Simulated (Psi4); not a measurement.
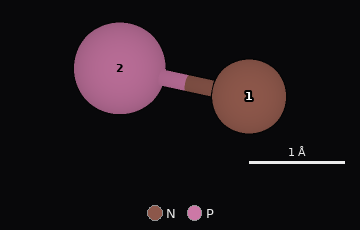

**Figure 1.** The structure as given in the input (ball-and-stick view, seen at a tilt; atoms are numbered from 1 in the order of the input). Bond lengths as drawn: N–P 1.49 Å.

**Run report: PN, single-point calculation (part 1 of 2)**

PN (phosphorous nitride), SMILES N#P, computed with LCCD/cc-pwCVTZ, RHF (Psi4 1.11).

The program's output:
```
Psi4 1.11 release

   => Loading Basis Set <=

    Name: CC-PWCVTZ
    Role: ORBITAL
    Keyword: BASIS

         ---------------------------------------------------------
                                   SCF
                              RHF Reference
                        1 Threads,   1525 MiB Core
         ---------------------------------------------------------

  ==> Geometry <==

    Molecular point group: c2v
    Full point group: C_inf_v

    Geometry (in Angstrom), charge = 0, multiplicity = 1:

       Center              X                  Y                   Z               Mass
    ------------   -----------------  -----------------  -----------------  -----------------
         N            0.000000000000     0.000000000000     0.000000000000    14.003074004430
         P            0.000000000000     0.000000000000     1.490866000000    30.973761998420

  Running in c2v symmetry.

  Rotational constants: A = ************  B =      0.24486  C =      0.24486 [cm^-1]
  Rotational constants: A = ************  B =   7340.84445  C =   7340.84445 [MHz]
  Nuclear repulsion =   37.269350243650337

  Charge       = 0
  Multiplicity = 1
  Electrons    = 22
  Nalpha       = 11
  Nbeta        = 11

  ==> Algorithm <==

  SCF Algorithm Type is DF.
  DIIS enabled.
  MOM disabled.
  Fractional occupation disabled.
  Guess Type is SAD.
  Energy threshold   = 1.00e-08
  Density threshold  = 1.00e-08
  Integral threshold = 1.00e-12

  ==> Primary Basis <==

  Basis Set: CC-PWCVTZ
    Blend: CC-PWCVTZ
    Number of shells: 34
    Number of basis functions: 102
    Number of Cartesian functions: 118
    Spherical Harmonics?: true
    Max angular momentum: 3

   => Loading Basis Set <=

    Name: (CC-PWCVTZ AUX)
    Role: JKFIT
    Keyword: DF_BASIS_SCF

  ==> Integral Setup <==

  DFHelper Memory: AOs need 0.018 GiB; user supplied 1.118 GiB.
  SCF_SUBTYPE=INCORE selected. In-core MEM_DF algorithm will be used.
  Using in-core AOs.

  ==> MemDFJK: Density-Fitted J/K Matrices <==

    J tasked:                   Yes
    K tasked:                   Yes
    wK tasked:                   No
    Memory [MiB]:              1144
    Algorithm:                 Core
    Schwarz Cutoff:           1E-12
    Mask sparsity (%):       1.4610
    Fitting Condition:        1E-10

   => Auxiliary Basis Set <=

  Basis Set: (CC-PWCVTZ AUX)
    Blend: CC-PVTZ-JKFIT
    Number of shells: 62
    Number of basis functions: 200
    Number of Cartesian functions: 241
    Spherical Harmonics?: true
    Max angular momentum: 4

  Minimum eigenvalue in the overlap matrix is 1.8558893025E-03.
  Reciprocal condition number of the overlap matrix is 4.3491309481E-04.
    Using symmetric orthogonalization.

  ==> Pre-Iterations <==

  SCF Guess: Superposition of Atomic Densities via on-the-fly atomic UHF (no occupation information).

   -------------------------
    Irrep   Nso     Nmo
   -------------------------
     A1        44      44
     A2        10      10
     B1        24      24
     B2        24      24
   -------------------------
    Total     102     102
   -------------------------

  ==> Iterations <==

                           Total Energy        Delta E     RMS |[F,P]|

   @DF-RHF iter SAD:  -394.32573826137326   -3.94326e+02   0.00000e+00
   @DF-RHF iter   1:  -395.05111082915693   -7.25373e-01   9.16876e-03 DIIS/ADIIS
   @DF-RHF iter   2:  -395.00420447305373    4.69064e-02   1.06464e-02 DIIS/ADIIS
   @DF-RHF iter   3:  -395.17892567495545   -1.74721e-01   7.09009e-04 DIIS/ADIIS
   @DF-RHF iter   4:  -395.17982300322421   -8.97328e-04   3.02701e-04 DIIS/ADIIS
   @DF-RHF iter   5:  -395.18005422244227   -2.31219e-04   1.18415e-04 DIIS/ADIIS
   @DF-RHF iter   6:  -395.18009670651236   -4.24841e-05   2.17605e-05 DIIS
   @DF-RHF iter   7:  -395.18009927074144   -2.56423e-06   5.59124e-06 DIIS
   @DF-RHF iter   8:  -395.18009945851873   -1.87777e-07   1.32348e-06 DIIS
   @DF-RHF iter   9:  -395.18009946417709   -5.65836e-09   1.78465e-07 DIIS
   @DF-RHF iter  10:  -395.18009946429555   -1.18462e-10   2.18502e-08 DIIS
   @DF-RHF iter  11:  -395.18009946429686   -1.30740e-12   2.88291e-09 DIIS
  Energy and wave function converged.

  ==> Post-Iterations <==

    Orbital Energies [Eh]
    ---------------------

    Doubly Occupied:

       1A1   -79.991955     2A1   -15.611324     3A1    -7.537117
       1B2    -5.428323     1B1    -5.428323     4A1    -5.428261
       5A1    -1.134907     6A1    -0.663022     7A1    -0.483947
       2B1    -0.441092     2B2    -0.441092

    Virtual:

       3B2     0.048984     3B1     0.048984     8A1     0.164598
       9A1     0.318619     4B1     0.392747     4B2     0.392747
       1A2     0.413626    10A1     0.413626    11A1     0.438476
       5B1     0.562639     5B2     0.562639    12A1     0.589075
       6B1     0.717243     6B2     0.717243    13A1     0.888983
      14A1     1.040116     2A2     1.239613    15A1     1.239613
       7B1     1.381433     7B2     1.381433    16A1     1.429678
       3A2     1.429678    17A1     1.455256     8B1     1.548966
       8B2     1.548966     9B1     1.624934     9B2     1.624934
       4A2     1.761601    18A1     1.761601    19A1     1.873081
      20A1     1.912249    10B1     2.012772    10B2     2.012772
      21A1     2.145162    11B1     2.228137    11B2     2.228137
      22A1     2.594804    12B1     3.254112    12B2     3.254112
      23A1     3.658076    24A1     4.128580    13B1     4.270000
      13B2     4.270000    25A1     4.382051     5A2     4.382051
      14B2     4.458954    14B1     4.458954    26A1     4.920600
       6A2     4.951105    27A1     4.951105    28A1     5.113750
       7A2     5.113750    15B1     5.215604    15B2     5.215604
      29A1     5.414616    16B1     5.577716    16B2     5.577716
      30A1     6.163257    17B1     7.074037    17B2     7.074037
      31A1     7.124300     8A2     7.124300    18B1     7.239278
      18B2     7.239278    32A1     7.580253    19B1     8.941663
      19B2     8.941663    33A1     9.397259    34A1    10.491848
      20B1    14.697667    20B2    14.697667    35A1    15.509466
      36A1    17.250455     9A2    21.660980    37A1    21.660980
      10A2    21.707254    38A1    21.707254    21B1    21.776653
      21B2    21.776653    39A1    21.784860    22B1    21.835262
      22B2    21.835262    40A1    22.330595    23B2    35.990618
      23B1    35.990618    41A1    36.468669    42A1    59.631819
      24B2    70.056332    24B1    70.056332    43A1    70.739048
      44A1    82.815588

    Final Occupation by Irrep:
             A1    A2    B1    B2
    DOCC [     7,    0,    2,    2 ]
    NA   [     7,    0,    2,    2 ]
    NB   [     7,    0,    2,    2 ]

  @DF-RHF Final Energy:  -395.18009946429686

   => Energetics <=

    Nuclear Repulsion Energy =             37.2693502436503366
    One-Electron Energy =                -619.7201708262509783
    Two-Electron Energy =                 187.2707211183037543
    Total Energy =                       -395.1800994642968590

Computation Completed

Properties will be evaluated at   0.000000,   0.000000,   0.000000 [a0]

Properties computed using the SCF density matrix

 Multipole Moments:

 ------------------------------------------------------------------------------------
     Multipole            Electronic (a.u.)      Nuclear  (a.u.)        Total (a.u.)
 ------------------------------------------------------------------------------------

 L = 1.  Multiply by 2.5417464519 to convert [e a0] to [Debye]
 Dipole X            :          0.0000000            0.0000000            0.0000000
 Dipole Y            :          0.0000000            0.0000000            0.0000000
 Dipole Z            :        -41.0089669           42.2599264            1.2509595
 Magnitude           :                                                    1.2509595

 ------------------------------------------------------------------------------------

	total time  =          1 seconds =       0.02 minutes
 MINTS: Wrapper to libmints.

   Calculation information:
      Number of threads:                 1
      Number of atoms:                   2
      Number of AO shells:              34
      Number of SO shells:              34
      Number of primitives:             98
      Number of atomic orbitals:       118
      Number of basis functions:       102

      Number of irreps:                  4
      Integral cutoff                 1.00e-12
      Number of functions per irrep: [  44   10   24   24 ]

 OEINTS: Overlap, kinetic, potential, dipole, and quadrupole integrals
         stored in file 35.

      Computing two-electron integrals...done
      Computed 2620664 non-zero two-electron integrals.
        Stored in file 33.

  Module OCC Options:
  ----------------------------------------------------------------------------
  ACTIVE                        => (empty)
  BASIS_RELATIVISTIC            => (empty)
  BENCH                         => (empty)
  CACHELEVEL                    => (empty)
  CCL_ENERGY                    => (empty)
  CC_MAXITER                    => (empty)
  CC_TYPE                       => CONV            !
  CEPA_OS_SCALE                 => (empty)
  CEPA_SOS_SCALE                => (empty)
  CEPA_SS_SCALE                 => (empty)
  CEPA_TYPE                     => (empty)
  CI_TYPE                       => (empty)
  CUBEPROP_BASIS_FUNCTIONS      => (empty)
  CUBEPROP_FILEPATH             => (empty)
  CUBEPROP_ISOCONTOUR_THRESHOLD => (empty)
  CUBEPROP_ORBITALS             => (empty)
  CUBEPROP_TASKS                => (empty)
  CUBIC_BASIS_TOLERANCE         => (empty)
  CUBIC_BLOCK_MAX_POINTS        => (empty)
  CUBIC_GRID_OVERAGE            => (empty)
  CUBIC_GRID_SPACING            => (empty)
  CUTOFF                        => (empty)
  DDX                           => (empty)
  DEBUG                         => (empty)
  DERTYPE                       => (empty)
  DF_BASIS_CC                   => (empty)
  DIE_IF_NOT_CONVERGED          => (empty)
  DIIS_MAX_VECS                 => (empty)
  DIIS_MIN_VECS                 => (empty)
  DKH_ORDER                     => (empty)
  DOCC                          => (empty)
  DO_DIIS                       => (empty)
  DO_LEVEL_SHIFT                => (empty)
  DO_SCS                        => (empty)
  DO_SOS                        => (empty)
  E3_SCALE                      => (empty)
  EA_POLES                      => (empty)
  EKT_EA                        => (empty)
  EKT_IP                        => (empty)
  EP_EA_POLES                   => (empty)
  EP_IP_POLES                   => (empty)
  EP_MAXITER                    => (empty)
  EXTERNAL_POTENTIAL_SYMMETRY   => (empty)
  E_CONVERGENCE                 => 1e-06           !
  FREEZE_CORE                   => TRUE            !
  FREEZE_CORE_POLICY            => (empty)
  FROZEN_DOCC                   => (empty)
  FROZEN_UOCC                   => (empty)
  INTEGRAL_PACKAGE              => (empty)
  IP_POLES                      => (empty)
  LEVEL_SHIFT                   => (empty)
  LITERAL_CFOUR                 => (empty)
  LS_THC_BASIS_TOLERANCE        => (empty)
  LS_THC_DF                     => (empty)
  LS_THC_PRUNING_SCHEME         => (empty)
  LS_THC_RADIAL_POINTS          => (empty)
  LS_THC_SPHERICAL_POINTS       => (empty)
  LS_THC_S_EPSILON              => (empty)
  LS_THC_WEIGHTS_TOLERANCE      => (empty)
  MAT_NUM_COLUMN_PRINT          => (empty)
  MAX_MOGRAD_CONVERGENCE        => (empty)
  MAX_RADIAL_MOMENT             => (empty)
  MBIS_D_CONVERGENCE            => (empty)
  MBIS_MAXITER                  => (empty)
  MBIS_PRUNING_SCHEME           => (empty)
  MBIS_RADIAL_POINTS            => (empty)
  MBIS_SPHERICAL_POINTS         => (empty)
  MOGRAD_DAMPING                => (empty)
  MOLDEN_WITH_VIRTUAL           => (empty)
  MO_MAXITER                    => (empty)
  MO_READ                       => (empty)
  MO_STEP_MAX                   => (empty)
```

The Psi4 run behind this (2 atoms in its input) took 7.8 s of wall time on one thread of Intel Xeon Platinum 8259CL (Skylake/Cascade Lake). The command was `psi4 -n 1 np.inp np.out`. The host was shared with other jobs, which can slow a run.
